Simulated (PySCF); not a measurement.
# C₂H₆F₂OSi: what the fields show

```yaml
atoms:
  - { symbol: O, position_ang: [-2.2980, -0.3963, -0.5380] }
  - { symbol: C, position_ang: [-0.9486, -0.0662, -0.7300] }
  - { symbol: C, position_ang: [-0.1522, -0.0775, 0.5727] }
  - { symbol: F, position_ang: [-0.1187, -1.3981, 1.0345] }
  - { symbol: Si, position_ang: [1.6498, 0.5520, 0.3871] }
  - { symbol: F, position_ang: [2.1147, 0.1630, -1.1026] }
  - { symbol: H, position_ang: [-2.3385, -1.2581, -0.1051] }
  - { symbol: H, position_ang: [-0.9356, 0.9405, -1.1524] }
  - { symbol: H, position_ang: [-0.4733, -0.7537, -1.4427] }
  - { symbol: H, position_ang: [-0.7106, 0.4691, 1.3409] }
  - { symbol: H, position_ang: [2.5260, -0.1791, 1.2815] }
  - { symbol: H, position_ang: [1.6861, 2.0036, 0.4283] }
```

Geometry: GFN2-xTB.

All numbers below come from PBE0/pcSseg-1, SCF density, gas phase, non-relativistic in PySCF.

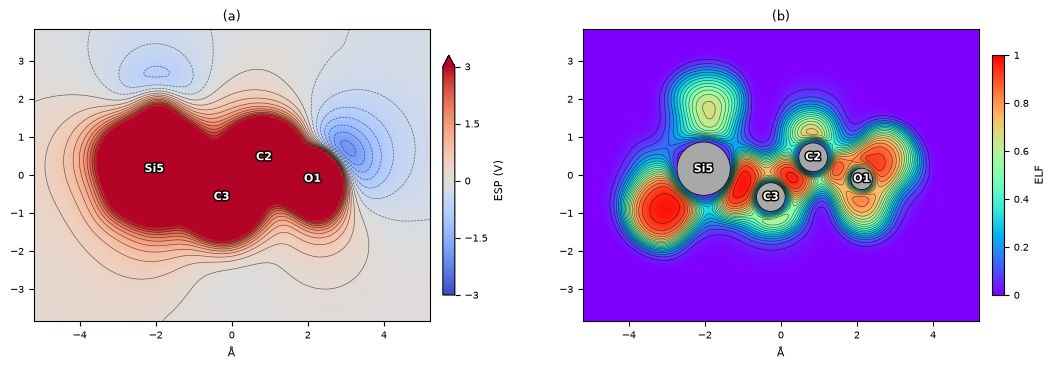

Figure 1. (a) electrostatic potential; (b) electron localisation function on the plane of atoms C2, C3 and Si5. Grey discs cover the atomic cores in the ELF map.

### Describe what can be read from this map.

- Atoms in the plane: O, C and Si.
- C–O (1.40 Å): the ELF peaks at about 0.90 between the atoms (a shared but strongly polarised pair).
- C–C (1.53 Å): the ELF peaks at about 0.95 between the atoms (a shared electron pair).
- C–Si (1.92 Å): the ELF peaks at about 1 between the atoms: a shared electron pair.
- The ELF also peaks beside O1, away from the bonds: lone-pair regions.
- In this plane, outside the dense part of the molecule, the potential is most negative (−2.0 V) near O1.

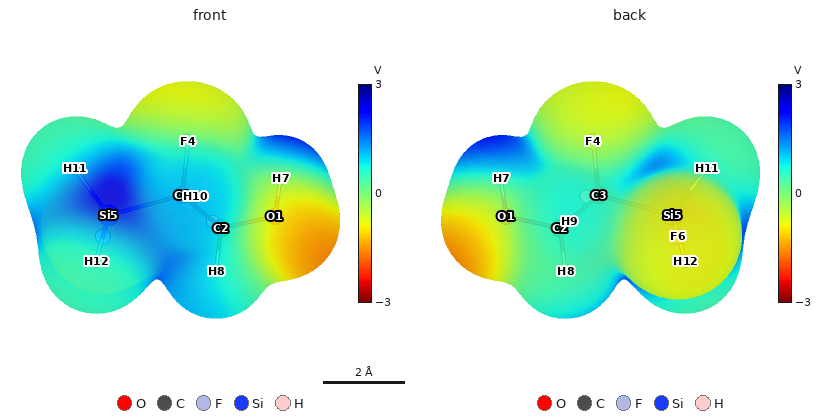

Figure 2. The molecular electrostatic potential painted on the density surface at 0.002 e/bohr³, seen from the front and from behind; the colour scale runs from red (negative) to blue (positive).

### Which sites attract a positive test charge, and which a negative one?

A positive charge is drawn to the negative regions and a negative charge to the positive ones. The most negative region (about −1.5 V) lies over O1, the most positive (about +2.2 V) over Si5. O1 is a likely acceptor of a hydrogen bond.

Time and hardware: the PBE0/pcSseg-1 NMR shielding run behind this (12 atoms in its input) took 16 s (wall time) on one thread of Arm Neoverse V1, with a peak memory of 0.68 GiB. The host was shared with other jobs, which can slow a run.
